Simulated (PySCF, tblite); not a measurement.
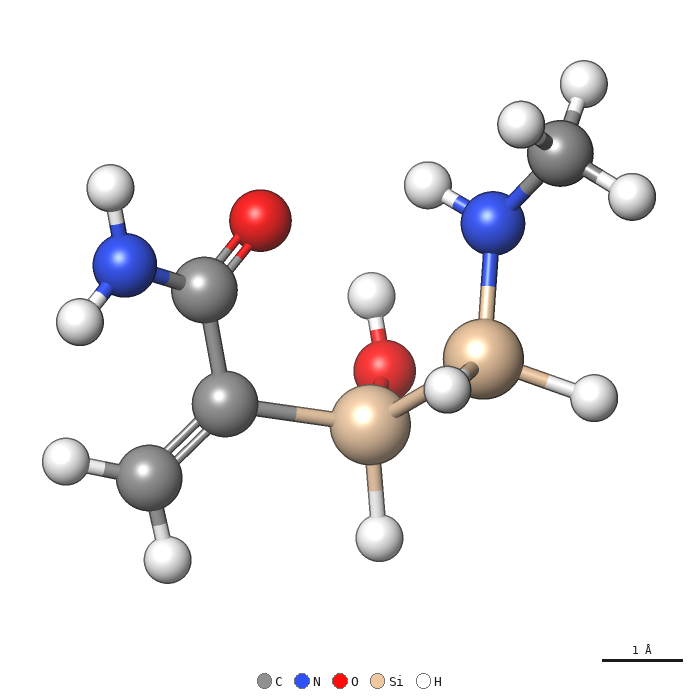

Multiple sticks mark multiple bonds (one Kekulé form).

The geometry was computed by an optimisation with GFN2-xTB. A GFN2-xTB frequency run at this geometry shows a minimum.

Give the formula.

Answer. C₄H₁₂N₂O₂Si₂, 22 atoms: 4 carbon, 12 hydrogen, 2 nitrogen, 2 oxygen and 2 silicon.

Describe its rings.

Answer. It has no ring.

Which point group does it belong to?

Answer. C1.

The parts below concern this one geometry. Atoms keep their numbers from picture to picture.

Shape

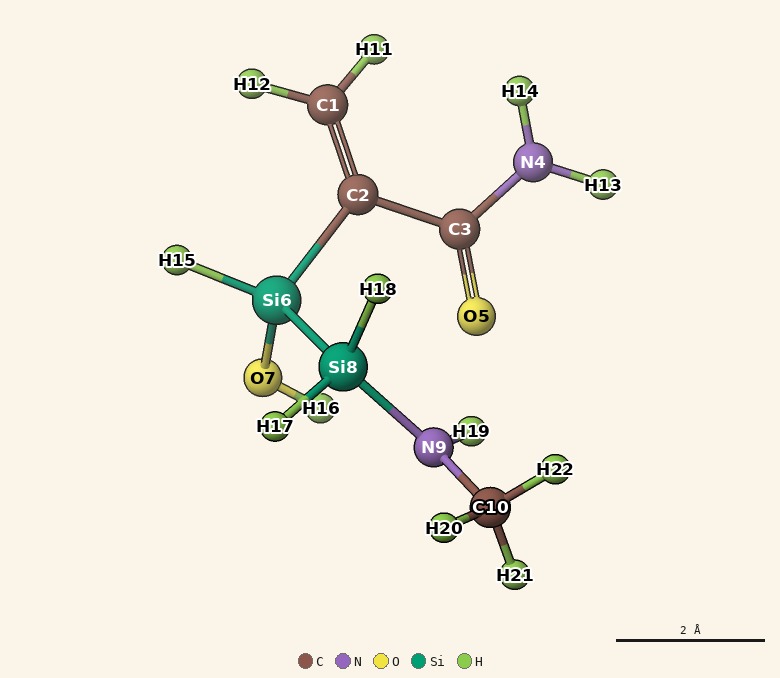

A GFN2-xTB frequency run at this geometry shows a minimum.

Give the bond lengths. Leave out bonds to hydrogen.

```tsv
bond	length (Å)	order
C1–C2	1.326	double
C2–C3	1.475	single
C2–Si6	1.913	single
C3–N4	1.351	single
C3–O5	1.225	double
Si6–O7	1.628	single
Si6–Si8	2.295	single
Si8–N9	1.717	single
N9–C10	1.442	single
```

Dipole moment

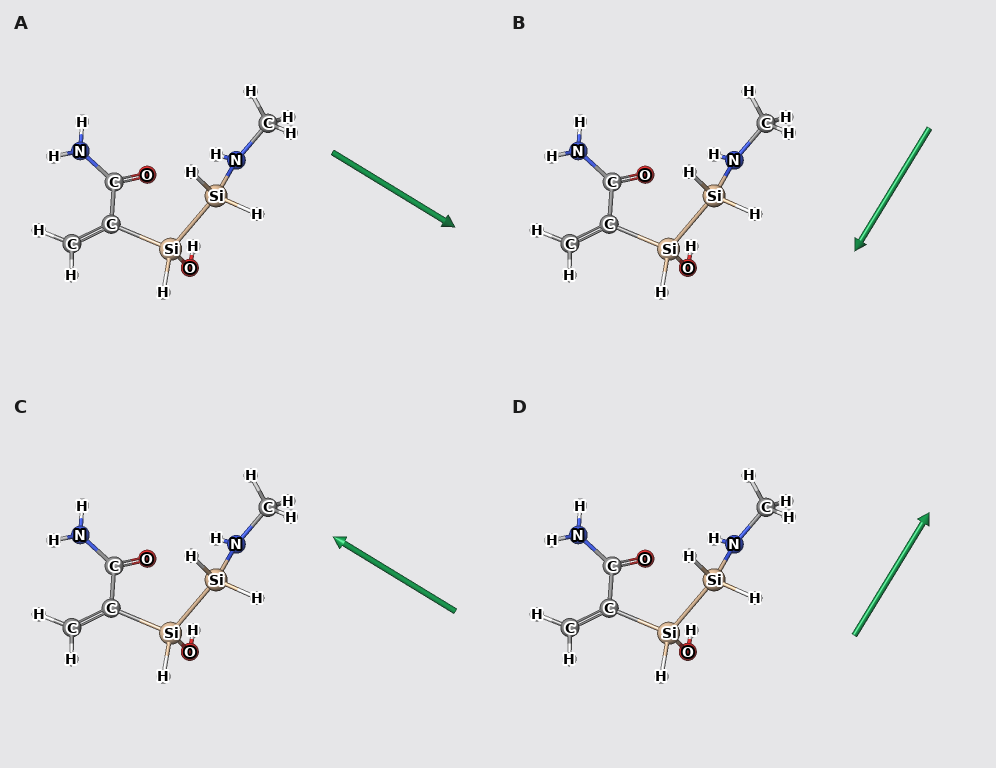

The same molecule four times, each with an arrow. A GFN2-xTB frequency run at this geometry shows a minimum. Level of theory: PBE0/pcSseg-1, gas phase (PySCF 2.14.0).

Which arrow points along the dipole moment, from the negative to the positive end?

Answer. C. The dipole moment is 4.83 D.

NMR shielding

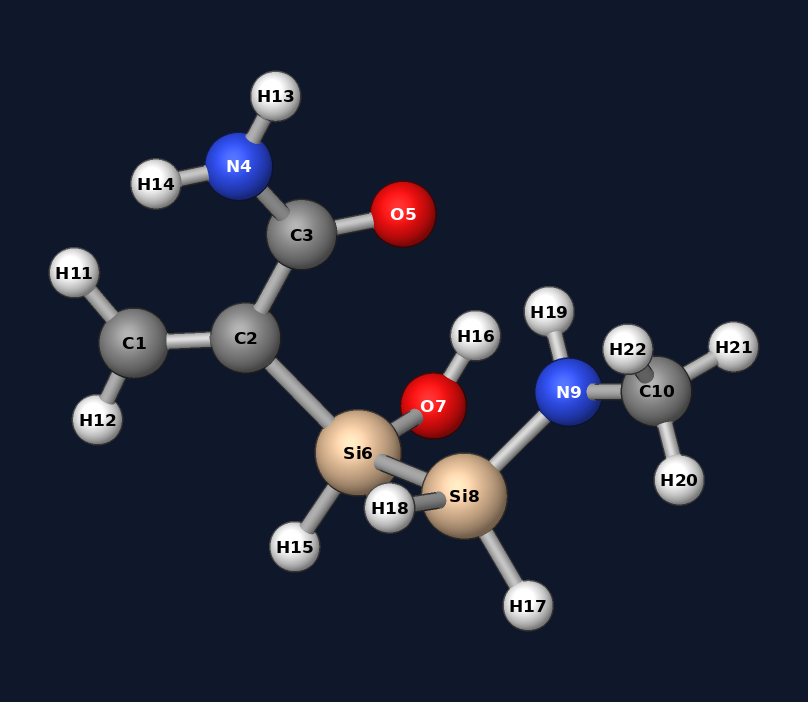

A GFN2-xTB frequency run at this geometry shows a minimum. Level of theory: GIAO PBE0/pcSseg-1 NMR shielding, non-relativistic, gas phase (PySCF 2.14.0). Principal shieldings σ11 ≤ σ22 ≤ σ33, span Ω = σ33 − σ11, skew κ = 3(σiso − σ22)/Ω.

Which O atom has the most anisotropic shielding?

Answer. O5, with a span of 657 ppm.

Give the shielding tensors of the O atoms.

```
atom     σ11     σ22    σ33   σiso      Ω     κ
  O5  −338.6  −166.2  318.7  −62.0  657.2  0.48
  O7   278.6   287.5  354.5  306.9   75.8  0.77
```

Shieldings and span in ppm.

Charges

The questions are on IAO charges. A GFN2-xTB frequency run at this geometry shows a minimum. Properties computed with PBE0/pcSseg-1, gas phase (PySCF 2.14.0).

Which atom carries the highest charge (most positive or least negative)?

Answer. Si6 (0.87 e).

And the lowest?

Answer. O7 (−0.78 e).

List the IAO charges.

| atom | value (e) |
| --- | --- |
| C1 | −0.27 |
| C2 | −0.32 |
| C3 | 0.44 |
| N4 | −0.49 |
| O5 | −0.52 |
| Si6 | 0.87 |
| O7 | −0.78 |
| Si8 | 0.56 |
| N9 | −0.67 |
| C10 | −0.29 |
| H11 | 0.14 |
| H12 | 0.16 |
| H13 | 0.29 |
| H14 | 0.28 |
| H15 | −0.13 |
| H16 | 0.37 |
| H17 | −0.13 |
| H18 | −0.16 |
| H19 | 0.26 |
| H20 | 0.14 |
| H21 | 0.14 |
| H22 | 0.12 |

The geometry is semi-empirical. Around Si such bond lengths and angles can be off by a tenth of an ångström or more and by several degrees, and values that hang on the shape move with them.

Wall-clock with 22 atoms in the input: PBE0/pcSseg-1 NMR shielding in PySCF, 2 min, on one thread of Arm Neoverse N1. Time covers all that its run computed. The hosts were shared with other jobs.
